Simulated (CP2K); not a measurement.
# Methylthiopyrazine: bond lengths and angles

Methylthiopyrazine (C₅H₆N₂S), its geometry optimised with PBE in CP2K. Hydrogen atoms carry no label.

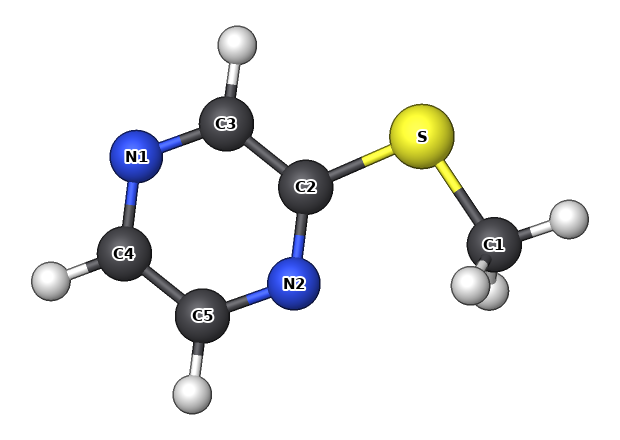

All atoms other than hydrogen lie in one plane, to within 0.01 Å. Among the bonds without hydrogen the shortest is a C–N bond with 1.332 Å, the longest a C–S bond with 1.807 Å.

| bond | length (Å) |
| --- | --- |
| C1–S | 1.807 |
| S–C2 | 1.760 |
| C2–C3 | 1.416 |
| C2–N2 | 1.340 |
| C3–N1 | 1.332 |
| N1–C4 | 1.350 |
| C4–C5 | 1.392 |
| C5–N2 | 1.347 |

| angle | degrees |
| --- | --- |
| C1–S–C2 | 100.8 |
| S–C2–C3 | 118.4 |
| S–C2–N2 | 120.1 |
| C3–C2–N2 | 121.5 |
| C2–C3–N1 | 122.0 |
| C3–N1–C4 | 116.4 |
| N1–C4–C5 | 121.6 |
| C4–C5–N2 | 122.5 |
| C2–N2–C5 | 116.0 |

Cost of the run (CP2K, relaxation, PBE, C5H6N2S, 14 atoms, basis TZV2P-MOLOPT): 9.1 min of wall time on 2 threads of Arm Neoverse V2, shared host.
